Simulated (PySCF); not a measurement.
The calculation's input:

```
{"job": {"kind": "nmr", "xc": "PBE0", "basis": "pcSseg-1"}, "charge": 0, "multiplicity": 1}
C      2.779304     0.463179    -0.963405
C      1.709960     0.850310     0.016053
O      1.398249     1.991463     0.255053
C      0.973982    -0.302614     0.683758
P     -0.204654    -1.064178    -0.483996
O      0.433080    -1.777830    -1.634896
C     -1.722825    -1.495601     0.360823
C     -1.770397    -0.194835    -0.506267
C     -2.065037     1.144716     0.117035
H      3.159220     1.353246    -1.479192
H      3.604568    -0.040385    -0.434250
H      2.369118    -0.270161    -1.678023
H      1.663541    -1.113704     0.967202
H      0.442795     0.066750     1.570577
H     -1.776584    -1.368016     1.448341
H     -2.298860    -2.350786    -0.008092
H     -2.286806    -0.370039    -1.459947
H     -1.486589     1.310159     1.036971
H     -3.134480     1.225869     0.370897
H     -1.811863     1.962310    -0.573131
```

Command:

```sh
OMP_NUM_THREADS=1 python probes_run.py task.json out
```

Geometry: PBE0-D3(BJ)/def2-SVP.

The calculation used PBE0/pcSseg-1, SCF density, gas phase, non-relativistic in PySCF 2.14.0.

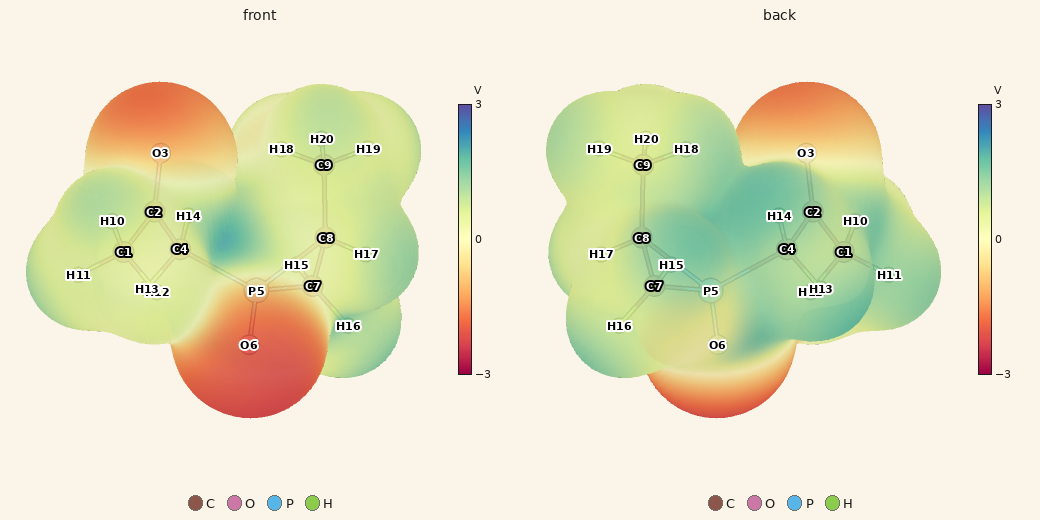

C6H11O2P. The molecular electrostatic potential painted on the density surface at 0.004 e/bohr³, seen from the front and from behind; red is negative and blue positive.

**Where is the surface potential most negative and most positive?**

The most negative region (about −2.2 V, or −51 kcal/mol for a unit charge) lies over O6, the most positive (about +1.8 V, or +42 kcal/mol for a unit charge) over the C, H and P atoms. O6 is a likely acceptor of a hydrogen bond.

**What dipole moment does the calculation give?**

Its dipole moment is 2.69 D.

The PBE0/pcSseg-1 NMR shielding run behind this (20 atoms in its input) took 35 s of wall time on one thread of Intel Xeon 6975P-C, with a peak memory of 0.96 GiB. The host was shared, so the time is rough.
